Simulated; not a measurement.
# ClGeH$_{3}$O$_{2}$: what the fields show

```xyz
7

Ge   -0.0933   -0.0816    0.1796
H    -0.0375   -0.0353    1.7152
O     1.4991    0.0623   -0.6188
H     1.7185   -0.7764   -1.0687
O    -1.1136    1.2873   -0.3144
H    -1.0678    1.4270   -1.2798
Cl   -0.9215   -1.9889   -0.4991
```

Method: RKS PBE/def2-SVP.

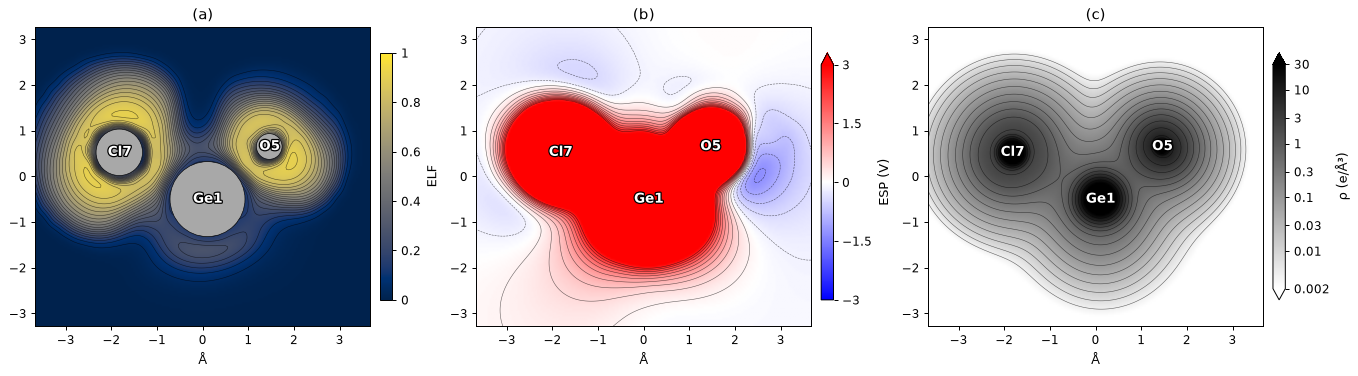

Figure 1. (a) electron localisation function; (b) electrostatic potential; (c) total electron density on the plane of atoms O5, Ge1 and Cl7. Grey discs cover the atomic cores in the ELF map.

> Interpret the plot.

The plane passes through Ge, O and Cl nuclei. Ge–O (1.78 Å): the density is about 0.97 e/Å³ at the midpoint; the ELF peaks at about 0.85 in the valence shell of O, 0.6 Å from its nucleus, and is about 0.35 at the midpoint. Ge–Cl (2.19 Å): ρ is about 0.68 e/Å³ halfway; the ELF peaks at about 0.85 in the valence shell of Cl, 0.8 Å from its nucleus, and is about 0.60 at the midpoint. The ELF also peaks beside Cl7 and O5, away from the bonds: lone-pair regions. In this plane, outside the dense part of the molecule, the potential is most negative (−1.3 V) near O5.

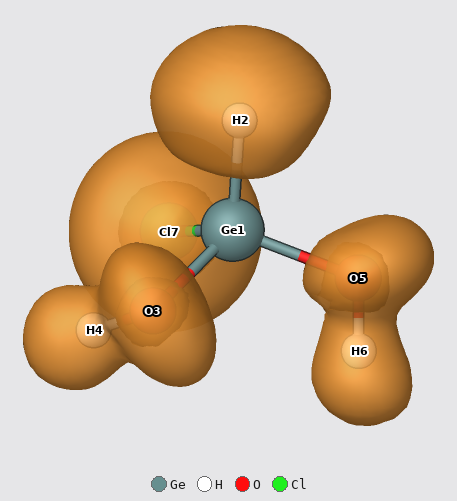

Figure 2. Isosurface of the ELF at 0.75 (orange), seen at a tilt. Only the valence region is drawn (cores and ρ < 0.01 e/Å³ removed).

> What do the ELF domains correspond to?

The surface consists of one region around a hydrogen nucleus, one region wrapped around Cl (its valence shell) and two joined regions spread over several atoms (H, O), in which their bonds and any lone pairs are merged.

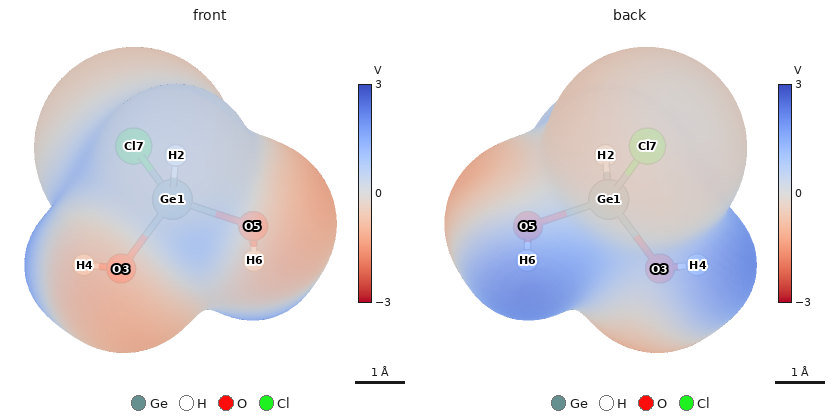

Figure 3. The molecular electrostatic potential painted on the density surface at 0.001 e/bohr³, seen from the front and from behind; red is negative and blue positive.

> Where is the surface potential most negative and most positive?

The most negative region (about −1.1 V) lies over O3 and O5, the most positive (about +2.0 V) over H4 and H6.

Cost: the PBE/def2-SVP relaxation behind this (7 atoms in its input) needed 44 s of wall time on one thread of Arm Neoverse V1, with a peak memory of 0.13 GiB. Launch command: `dft run input.yaml --threads 1 --pin off --max-ram 2048MiB --backend cpu --events-out ev --progress --plain --runs-dir out`. The host was shared, so the time is rough. The program was a development build.
